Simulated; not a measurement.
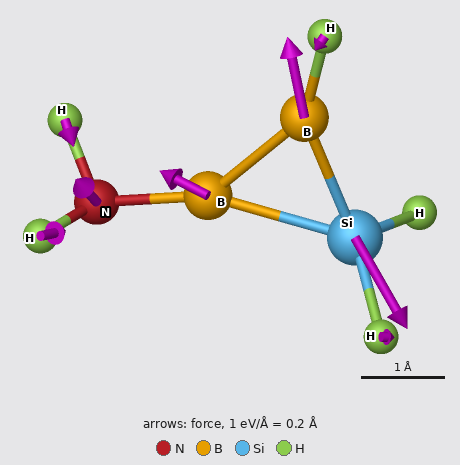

Starting geometry of B₂SiNH₅ with the computed forces as purple arrows. Style: ball-and-stick. Shown at a tilt.

The run was meant to prepare an end point of a later path (inversion) calculation, from a guessed geometry; whether the relaxed structure still is that end point isn't judged here.

Level of theory: RKS r2SCANh/def2-SVP. Settings: no spin polarisation; force threshold 0.015 eV/Å; at most 40 steps.

### Is this structure relaxed? If not, where do the atoms go?

It isn't relaxed: the largest force vector, on the Si atom, is 6.37 eV/Å. The final displacements have little in common with the starting forces (cosine between the two patterns 0.26). The energy falls by 74.8 kcal/mol in 17 accepted moves (18 points after the start). Largest force component: 5.3 eV/Å at the start, 0.0097 eV/Å at the end. The line search rejected the trial step at point 12 of the run, counted from 0. The atom that moves furthest after the best rigid fit is an H atom (1.48 Å). By element the largest moves are H 1.48 Å, B 0.73 Å, N 0.35 Å, Si 0.22 Å. Near-neighbour distances that change, for instance: B–Si 1.845 → 2.437 Å, B–B 1.755 → 1.558 Å, B–Si 1.772 → 1.872 Å, B–N 1.462 → 1.370 Å. Bonds break: B–Si (1.84 → 2.44 Å). Bond angles that change, for instance: N–B–B 147.3° → 174.4°, B–B–Si 63.1° → 90.1°, Si–B–H 147.7° → 126.9°.

Run time: the r2SCANh/def2-SVP relaxation behind this (9 atoms in its input) took 56 s (wall time) on 2 threads of Arm Neoverse V1, with a peak memory of 0.18 GiB. The command was `dft run input.yaml --threads 2 --pin off --max-ram 3072MiB --backend cpu --events-out ev --progress --plain --runs-dir out`. The host was shared, so the time is rough. The program was a development build.
